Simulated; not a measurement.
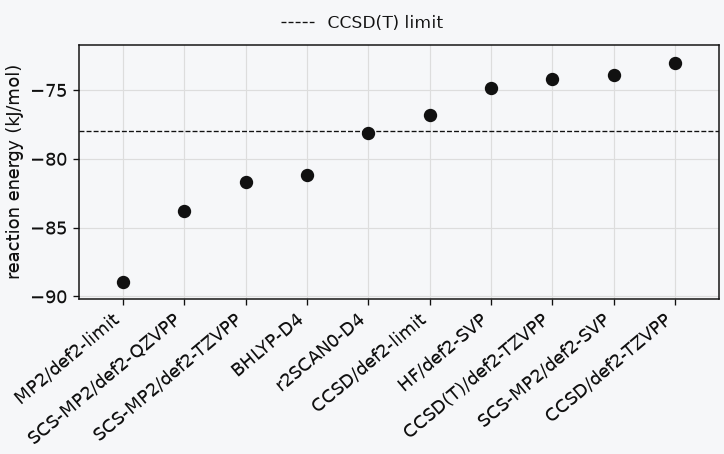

Electronic reaction energy of C₂H₉BSi (CB(C)[SiH3]) + C₂H₆S₂ (CSCS) → C₂H₈S₂Si (CSCS[SiH3]) + C₂H₇B (CBC) (SMILES in brackets) at several levels (functionals in def2-TZVPP unless a basis is named), isolated molecules at PBE0-D4 triple-zeta geometries, minima by their frequencies, no zero-point or thermal terms. The line is frozen-core CCSD(T) at the basis limit (MP2 extrapolated from triple and quadruple zeta, plus CCSD(T) less MP2 in a smaller set). The distance of SCS-MP2/def2-QZVPP, SCS-MP2/def2-TZVPP, HF/def2-SVP, CCSD(T)/def2-TZVPP, SCS-MP2/def2-SVP and CCSD/def2-TZVPP to the limit includes basis error.

> Which level comes closest to the line (CCSD(T) limit), and which misses most?

Closest r2SCAN0-D4 (−78.1 kJ/mol), against −78.0 kJ/mol; farthest MP2/def2-limit (−88.9 kJ/mol).

> Give the values.

| level | kJ/mol | less CCSD(T) limit |
| --- | --- | --- |
| MP2/def2-limit | −88.9 | −10.9 |
| SCS-MP2/def2-QZVPP | −83.8 | −5.8 |
| SCS-MP2/def2-TZVPP | −81.7 | −3.7 |
| BHLYP-D4 | −81.2 | −3.1 |
| r2SCAN0-D4 | −78.1 | −0.1 |
| CCSD/def2-limit | −76.8 | 1.2 |
| HF/def2-SVP | −74.8 | 3.2 |
| CCSD(T)/def2-TZVPP | −74.2 | 3.8 |
| SCS-MP2/def2-SVP | −73.9 | 4.1 |
| CCSD/def2-TZVPP | −73.0 | 5.0 |
| CCSD(T) limit | −78.0 | 0.0 |

Note: one conformer of each flexible molecule.
